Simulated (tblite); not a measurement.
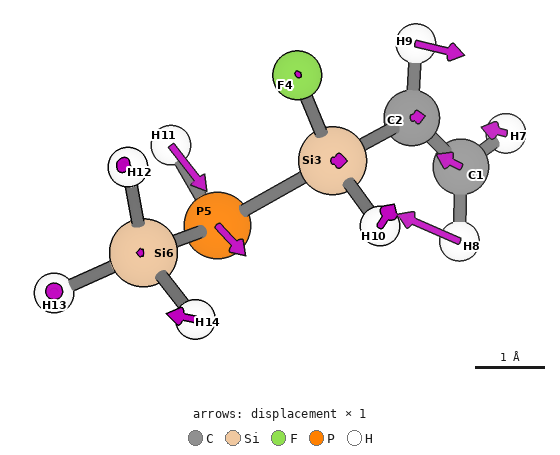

This is a relaxation of C2H8FPSi2. The starting structure is drawn; purple arrows show the displacements, at their true length. The two geometries are superimposed by the best rigid fit.

The picture is a ball-and-stick view, seen at a tilt.

These are results of GFN2-xTB geometry optimisation, gas phase (tblite 0.8.0), not measurements. 

> Describe the change and its energy.

The largest move after the best rigid fit is that of H8, 1.11 Å. Largest moves by element: H 1.11 Å, P 0.70 Å, C 0.48 Å, Si 0.29 Å, F 0.09 Å. Near-neighbour distances that change, for instance: Si3–F4 1.584 → 1.625 Å, P5–Si6 2.194 → 2.233 Å, P5–H11 1.414 → 1.382 Å, C2–Si3 1.848 → 1.880 Å. Among the angles between lasting bonds that change: F4–Si3–H10 110.7° → 102.3°, Si3–P5–Si6 93.6° → 101.3°, Si3–C2–H9 112.0° → 117.0°. Among other motions, groups turn about C2–Si3 by about 50°. The energy falls by 0.232 eV in 142 geometry steps.

The GFN2-xTB geometry optimisation behind this (14 atoms in its input) took 1.7 s (wall time) on one thread of Arm Neoverse N1, with a peak memory of 0.18 GiB. The host was shared, so the time is rough.
